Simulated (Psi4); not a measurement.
## Run report: SiH₂F, single-point calculation (part 1 of 2)

SiH₂F, multiplicity 2, SMILES F[SiH2], computed with CCSD(T)/cc-pVTZ, UHF (Psi4 1.11).

The geometry was optimised with PBE/pcseg-1.

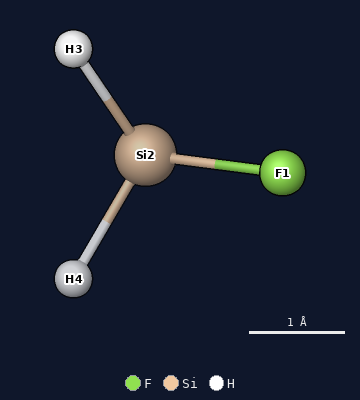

Figure 1. The input geometry (ball-and-stick view, seen at a tilt; atoms are numbered from 1 in the order of the input).

## Input file (calc.py)
```python
import psi4

psi4.set_memory('1600 MB')
psi4.set_num_threads(1)
psi4.set_output_file('fh2si.out', False)

geom = psi4.geometry("""
0 2
F      1.227346     0.658189    -0.430722
Si    -0.127505    -0.272902    -0.248435
H     -1.327836     0.643442    -0.253558
H     -0.017072    -1.005220     1.067629
""")

psi4.set_options({
    'basis': 'cc-pVTZ',
    'reference': 'uhf',
    'scf_type': 'pk',
    'freeze_core': True,
})

e, wfn = psi4.energy("ccsd(t)", return_wfn=True)
print('E =', round(e, 9))
for k, v in sorted(psi4.core.scalar_variables().items()):
    print(f'{k:45s} {v:18.10f}')
```

Run on 1 thread of Intel Xeon (Granite Rapids), 120 GiB of memory available, shared host.

Run as:
```bash
python calc.py
```

## Output
```
Psi4 1.11 release

   => Loading Basis Set <=

    Name: CC-PVTZ
    Role: ORBITAL
    Keyword: BASIS

         ---------------------------------------------------------
                                   SCF
                              UHF Reference
                        1 Threads,   1525 MiB Core
         ---------------------------------------------------------

  ==> Geometry <==

    Molecular point group: c1
    Full point group: C1

    Geometry (in Angstrom), charge = 0, multiplicity = 2:

       Center              X                  Y                   Z               Mass
    ------------   -----------------  -----------------  -----------------  -----------------
         F            0.851869039724     0.566233871290    -0.138565425699    18.998403162730
         SI          -0.502981960276    -0.364857128710     0.043721574301    27.976926534650
         H           -1.703312960276     0.551486871290     0.038598574301     1.007825032230
         H           -0.392548960276    -1.097175128710     1.359785574301     1.007825032230

  Running in c1 symmetry.

  Rotational constants: A =      4.17481  B =      0.48937  C =      0.46009 [cm^-1]
  Rotational constants: A = 125157.51072  B =  14671.00079  C =  13793.23368 [MHz]
  Nuclear repulsion =   54.055014981775351

  Charge       = 0
  Multiplicity = 2
  Electrons    = 25
  Nalpha       = 13
  Nbeta        = 12

  ==> Algorithm <==

  SCF Algorithm Type is PK.
  DIIS enabled.
  MOM disabled.
  Fractional occupation disabled.
  Guess Type is SAD.
  Energy threshold   = 1.00e-08
  Density threshold  = 1.00e-08
  Integral threshold = 1.00e-12

  ==> Primary Basis <==

  Basis Set: CC-PVTZ
    Blend: CC-PVTZ
    Number of shells: 34
    Number of basis functions: 92
    Number of Cartesian functions: 104
    Spherical Harmonics?: true
    Max angular momentum: 3

  ==> Integral Setup <==

  Using in-core PK algorithm.
   Calculation information:
      Number of atoms:                   4
      Number of AO shells:              34
      Number of primitives:            102
      Number of atomic orbitals:       104
      Number of basis functions:        92

      Integral cutoff                 1.00e-12
      Number of threads:                 1

  Performing in-core PK
  Using 18305562 doubles for integral storage.
  We computed 176396 shell quartets total.
  Whereas there are 177310 unique shell quartets.

  ==> DiskJK: Disk-Based J/K Matrices <==

    J tasked:                  Yes
    K tasked:                  Yes
    wK tasked:                  No
    Memory [MiB]:             1144
    Schwarz Cutoff:          1E-12

  Minimum eigenvalue in the overlap matrix is 3.6798180456E-03.
  Reciprocal condition number of the overlap matrix is 8.1741644191E-04.
    Using symmetric orthogonalization.

  ==> Pre-Iterations <==

  SCF Guess: Superposition of Atomic Densities via on-the-fly atomic UHF (no occupation information).

   -------------------------
    Irrep   Nso     Nmo
   -------------------------
     A         92      92
   -------------------------
    Total      92      92
   -------------------------

  ==> Iterations <==

                        Total Energy        Delta E     RMS |[F,P]|

   @UHF iter SAD:  -388.82169219339028   -3.88822e+02   0.00000e+00
   @UHF iter   1:  -389.54865399818561   -7.26962e-01   3.51080e-03 ADIIS/DIIS
   @UHF iter   2:  -389.58220868987189   -3.35547e-02   2.41921e-03 ADIIS/DIIS
   @UHF iter   3:  -389.59609903221207   -1.38903e-02   3.20438e-04 ADIIS/DIIS
   @UHF iter   4:  -389.59738473109934   -1.28570e-03   9.59791e-05 DIIS
   @UHF iter   5:  -389.59754964429379   -1.64913e-04   3.07924e-05 DIIS
   @UHF iter   6:  -389.59756849043112   -1.88461e-05   1.02685e-05 DIIS
   @UHF iter   7:  -389.59757058591651   -2.09549e-06   3.93242e-06 DIIS
   @UHF iter   8:  -389.59757091344665   -3.27530e-07   1.12452e-06 DIIS
   @UHF iter   9:  -389.59757093898384   -2.55372e-08   4.16469e-07 DIIS
   @UHF iter  10:  -389.59757094239558   -3.41174e-09   1.59324e-07 DIIS
   @UHF iter  11:  -389.59757094293280   -5.37227e-10   4.94219e-08 DIIS
   @UHF iter  12:  -389.59757094298539   -5.25802e-11   1.28949e-08 DIIS
   @UHF iter  13:  -389.59757094298919   -3.80851e-12   3.94959e-09 DIIS
  Energy and wave function converged.

  ==> Post-Iterations <==

   @Spin Contamination Metric:   3.737066773E-03
   @S^2 Expected:                7.500000000E-01
   @S^2 Observed:                7.537370668E-01
   @S   Expected:                5.000000000E-01
   @S   Observed:                5.000000000E-01

    Orbital Energies [Eh]
    ---------------------

    Alpha Occupied:

       1A    -68.842253     2A    -26.280687     3A     -6.184592
       4A     -4.296532     5A     -4.287549     6A     -4.286753
       7A     -1.572997     8A     -0.767021     9A     -0.662302
      10A     -0.655650    11A     -0.625240    12A     -0.498470
      13A     -0.361503

    Alpha Virtual:

      14A      0.109232    15A      0.156933    16A      0.169163
      17A      0.263610    18A      0.291901    19A      0.333312
      20A      0.361350    21A      0.369278    22A      0.394293
      23A      0.427368    24A      0.432239    25A      0.522898
      26A      0.650148    27A      0.705748    28A      0.854001
      29A      0.928640    30A      0.962368    31A      0.972811
      32A      1.067255    33A      1.086929    34A      1.104359
      35A      1.118181    36A      1.151576    37A      1.179272
      38A      1.207488    39A      1.210425    40A      1.279871
      41A      1.388439    42A      1.390682    43A      1.444545
      44A      1.495912    45A      1.550370    46A      1.601633
      47A      1.680411    48A      1.744367    49A      1.912177
      50A      2.348597    51A      2.372693    52A      2.383678
      53A      2.611129    54A      2.684378    55A      2.731656
      56A      2.778291    57A      2.914131    58A      3.112893
      59A      3.139582    60A      3.488487    61A      3.546859
      62A      3.568298    63A      3.650179    64A      3.749405
      65A      3.823148    66A      3.833253    67A      3.846636
      68A      3.930477    69A      4.145327    70A      4.213619
      71A      4.245307    72A      4.254514    73A      4.326353
      74A      4.401654    75A      4.884986    76A      5.073301
      77A      5.204672    78A      5.242962    79A      5.661228
      80A      7.403283    81A      7.404712    82A      7.409254
      83A      7.421041    84A      7.428491    85A      7.436731
      86A      7.457538    87A      8.919745    88A      8.936383
      89A      9.158092    90A      9.183742    91A      9.300951
      92A     11.581049

    Beta Occupied:

       1A    -68.836213     2A    -26.277562     3A     -6.175212
       4A     -4.283893     5A     -4.283177     6A     -4.274559
       7A     -1.564481     8A     -0.741113     9A     -0.652889
      10A     -0.638808    11A     -0.598205    12A     -0.482432

    Beta Virtual:

      13A      0.040602    14A      0.129708    15A      0.179602
      16A      0.192677    17A      0.282137    18A      0.294744
      19A      0.387137    20A      0.389876    21A      0.407254
      22A      0.413242    23A      0.447321    24A      0.464605
      25A      0.544815    26A      0.664515    27A      0.719647
      28A      0.865106    29A      0.936610    30A      0.973960
      31A      0.985850    32A      1.073716    33A      1.105190
      34A      1.121598    35A      1.129281    36A      1.172634
      37A      1.196784    38A      1.223044    39A      1.233223
      40A      1.307057    41A      1.404096    42A      1.413053
      43A      1.459686    44A      1.507000    45A      1.567309
      46A      1.609422    47A      1.686300    48A      1.748140
      49A      1.916678    50A      2.355990    51A      2.375978
      52A      2.424375    53A      2.619213    54A      2.693391
      55A      2.734426    56A      2.787761    57A      2.919189
      58A      3.117620    59A      3.146611    60A      3.492201
      61A      3.551825    62A      3.572167    63A      3.654687
      64A      3.754215    65A      3.827509    66A      3.837644
      67A      3.852402    68A      3.934360    69A      4.150313
      70A      4.219561    71A      4.250898    72A      4.260049
      73A      4.331509    74A      4.406123    75A      4.888512
      76A      5.078402    77A      5.212810    78A      5.244541
      79A      5.665577    80A      7.405361    81A      7.406450
      82A      7.412151    83A      7.422988    84A      7.431435
      85A      7.438390    86A      7.459304    87A      8.924948
      88A      8.941567    89A      9.164487    90A      9.186357
      91A      9.305129    92A     11.584178

    Final Occupation by Irrep:
              A
    DOCC [    12 ]
    SOCC [     1 ]
    NA   [    13 ]
    NB   [    12 ]

  @UHF Final Energy:  -389.59757094298919

   => Energetics <=

    Nuclear Repulsion Energy =             54.0550149817753507
    One-Electron Energy =                -649.1750774104459651
    Two-Electron Energy =                 205.5224914856813996
    Total Energy =                       -389.5975709429892504

  UHF NO Occupations:
  HONO-2 :   11  A 1.9997811
  HONO-1 :   12  A 1.9985112
  HONO-0 :   13  A 1.0000000
  LUNO+0 :   14  A 0.0014888
  LUNO+1 :   15  A 0.0002189
  LUNO+2 :   16  A 0.0001291
  LUNO+3 :   17  A 0.0000133

Computation Completed

Properties will be evaluated at   0.000000,   0.000000,   0.000000 [a0]

Properties computed using the SCF density matrix

 Multipole Moments:

 ------------------------------------------------------------------------------------
     Multipole            Electronic (a.u.)      Nuclear  (a.u.)        Total (a.u.)
 ------------------------------------------------------------------------------------

 L = 1.  Multiply by 2.5417464519 to convert [e a0] to [Debye]
 Dipole X            :          2.2467082           -2.7793865           -0.5326783
 Dipole Y            :          0.6720163           -1.0536796           -0.3816633
 Dipole Z            :         -1.3904012            1.4426119            0.0522107
 Magnitude           :                                                    0.6573728

 ------------------------------------------------------------------------------------

	total time  =          3 seconds =       0.05 minutes
 MINTS: Wrapper to libmints.

   Calculation information:
      Number of threads:                 1
      Number of atoms:                   4
      Number of AO shells:              34
      Number of SO shells:              34
      Number of primitives:            102
      Number of atomic orbitals:       104
      Number of basis functions:        92

      Number of irreps:                  1
      Integral cutoff                 1.00e-12
      Number of functions per irrep: [  92 ]

 OEINTS: Overlap, kinetic, potential, dipole, and quadrupole integrals
         stored in file 35.

      Computing two-electron integrals...done
      Computed 8723995 non-zero two-electron integrals.
        Stored in file 33.

	Wfn Parameters:
	--------------------
	Wavefunction         = CCSD_T
	Number of irreps     = 1
	Number of MOs        = 92
	Number of active MOs = 86
	AO-Basis             = NONE
	Semicanonical        = false
	Reference            = UHF
	Print Level          = 1
```

Timing: the Psi4 run behind this (4 atoms in its input) took 42 s of wall time on one thread of Intel Xeon 6975P-C (Granite Rapids). The machine was shared with other jobs.
